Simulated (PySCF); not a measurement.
# NMR shielding calculation, with input and output: C3H8AlF3O

C3H8AlF3O, computed with GIAO PBE0/pcSseg-1 NMR shielding, non-relativistic, IEF-PCM dichloromethane (PySCF 2.14.0).

The geometry comes from this level: GFN2-xTB. It belongs to a series of runs on one base structure; here: solvent dichloromethane; PBE0/pcSseg-1; guess sap; conv 1e-08. Figures and captions count atoms from 1; the log counts them from 0 in places.

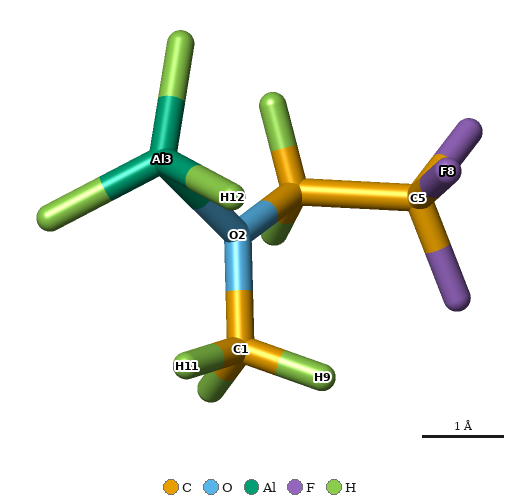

*The structure as given in the input (stick view, seen at a tilt; atoms are numbered from 1 in the order of the input). Sticks mark near contacts.*

Bond lengths as drawn: Al–H 1.57 to 1.58 Å, Al–O 1.90 Å, C–C 1.53 Å, C–F 1.33 to 1.34 Å, C–H 1.09 to 1.10 Å and C–O 1.40 to 1.42 Å.

Input
```
{"job": {"kind": "nmr", "xc": "PBE0", "basis": "pcSseg-1", "solvent": "dichloromethane", "pop": false, "scf": {"guess": "sap", "conv": 1e-08}}, "charge": 0, "multiplicity": 1}
C      0.343955     1.508004     0.246533
O      0.479077     0.142936    -0.108480
Al     1.942245    -0.752508     0.714037
C     -0.505006    -0.390043    -0.941775
C     -1.851228    -0.562966    -0.228309
F     -2.518542     0.597789    -0.107631
F     -2.648364    -1.386033    -0.916621
F     -1.709742    -1.058970     0.996519
H     -0.535866     1.681381     0.868197
H      0.304025     2.135237    -0.647398
H      1.242119     1.740995     0.820694
H      1.538249    -0.544345     2.216231
H      1.658964    -2.131955     0.000245
H      3.063725     0.190662     0.135600
H     -0.662712     0.225828    -1.836565
H     -0.148496    -1.387068    -1.222686
```

The first line tells a small driver script what to run in PySCF; the rest is the geometry in Å.

Launched with:
```bash
OMP_NUM_THREADS=1 python <driver script> task.json out
```

The program's output
```
final grid: 134512 points
cycle   1  E = -696.2313976099  dE =  3.096e+01  |g| = 6.853e+00  |ddm| = 2.543e+01
cycle   2  E = -574.2894223309  dE =  1.219e+02  |g| = 2.605e+01  |ddm| = 2.987e+01
cycle   3  E = -676.6342877275  dE = -1.023e+02  |g| = 1.555e+01  |ddm| = 1.203e+01
cycle   4  E = -709.3605654598  dE = -3.273e+01  |g| = 1.024e+01  |ddm| = 7.955e+00
cycle   5  E = -709.8132667504  dE = -4.527e-01  |g| = 9.659e+00  |ddm| = 4.972e+00
cycle   6  E = -719.6820226286  dE = -9.869e+00  |g| = 7.205e+00  |ddm| = 5.122e+00
cycle   7  E = -727.6207557717  dE = -7.939e+00  |g| = 5.037e+00  |ddm| = 5.921e+00
cycle   8  E = -732.9727515808  dE = -5.352e+00  |g| = 2.862e+00  |ddm| = 3.902e+00
cycle   9  E = -735.0466080250  dE = -2.074e+00  |g| = 1.614e+00  |ddm| = 4.838e+00
cycle  10  E = -735.5537581703  dE = -5.072e-01  |g| = 6.412e-01  |ddm| = 1.634e+00
cycle  11  E = -735.6278206705  dE = -7.406e-02  |g| = 1.933e-01  |ddm| = 5.048e-01
cycle  12  E = -735.6345625124  dE = -6.742e-03  |g| = 6.004e-02  |ddm| = 1.349e-01
cycle  13  E = -735.6351401027  dE = -5.776e-04  |g| = 1.874e-02  |ddm| = 4.421e-02
cycle  14  E = -735.6352066216  dE = -6.652e-05  |g| = 4.247e-03  |ddm| = 1.456e-02
cycle  15  E = -735.6352100218  dE = -3.400e-06  |g| = 1.472e-03  |ddm| = 3.542e-03
cycle  16  E = -735.6352103226  dE = -3.008e-07  |g| = 2.924e-04  |ddm| = 8.397e-04
cycle  17  E = -735.6352103355  dE = -1.287e-08  |g| = 9.280e-05  |ddm| = 2.673e-04
cycle  18  E = -735.6352103367  dE = -1.179e-09  |g| = 2.778e-05  |ddm| = 6.471e-05
converged SCF energy = -735.6352103367

GIAO shielding tensors (ppm)
atom      isotropic    diamagn.    paramagn.     s11        s22        s33       span
  0 C      124.432     247.552    -123.120     92.662     98.826    181.810     89.148
  1 O      334.012     401.367     -67.355    306.367    341.040    354.628     48.261
  2 Al     406.761     795.589    -388.827    381.219    406.813    432.252     51.032
  3 C      112.608     246.585    -133.977     91.635     97.468    148.722     57.087
  4 C       54.364     245.246    -190.882     50.983     53.292     58.817      7.834
  5 F      245.737     474.822    -229.085    163.121    243.236    330.855    167.734
  6 F      260.258     469.286    -209.028    177.691    260.383    342.700    165.009
  7 F      267.045     475.842    -208.797    182.953    273.704    344.477    161.524
  8 H       27.424      30.481      -3.057     22.857     27.020     32.396      9.538
  9 H       27.784      29.389      -1.605     24.501     24.735     34.117      9.616
 10 H       27.198      30.020      -2.821     22.548     25.971     33.076     10.527
 11 H       27.661      31.087      -3.426     24.388     26.874     31.720      7.331
 12 H       27.799      31.010      -3.210     24.226     27.463     31.709      7.483
 13 H       27.649      30.742      -3.093     24.119     26.608     32.222      8.103
 14 H       27.303      28.792      -1.489     23.323     27.108     31.477      8.154
 15 H       26.588      29.292      -2.704     21.967     27.521     30.276      8.309
```

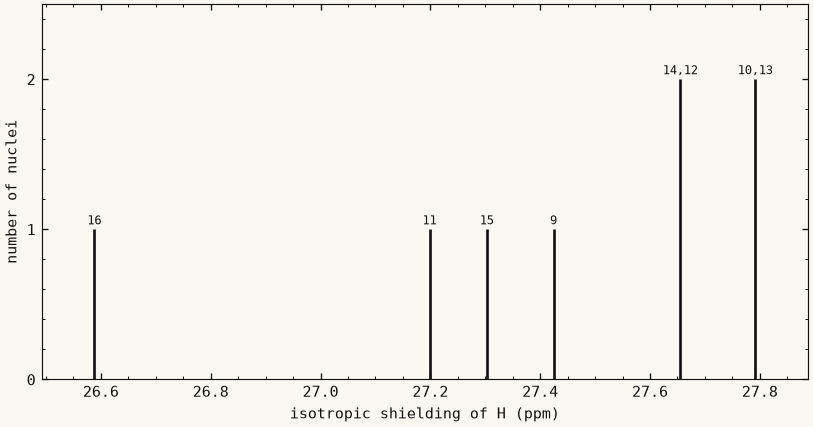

*Isotropic shieldings of the hydrogen nuclei in this fixed geometry, labelled by atom number; shielding grows to the right, so chemical shift grows to the left.*

The least shielded is H16 (26.6 ppm), the most shielded H13 (27.8 ppm).

Key numbers

- outcome: converged
- total energy: −735.635210 hartree
- HOMO: −7.87 eV
- LUMO: 0.20 eV
- dipole moment: 4.97 D
- isotropic shielding, C: 54.4 to 124.4 ppm
- isotropic shielding, O: 334.0 ppm
- isotropic shielding, Al: 406.8 ppm
- isotropic shielding, F: 245.7 to 267.0 ppm
- isotropic shielding, H: 26.6 to 27.8 ppm
- hardware: 1 CPU thread, shared host
- wall time: 93 s
- peak memory: 1 GiB

Remarks

Settings chosen away from the usual ones: solvent dichloromethane; PBE0/pcSseg-1; guess sap; conv 1e-08.

Hardware used: one thread of Intel Xeon at 2.5 GHz. The machine was shared with other jobs.
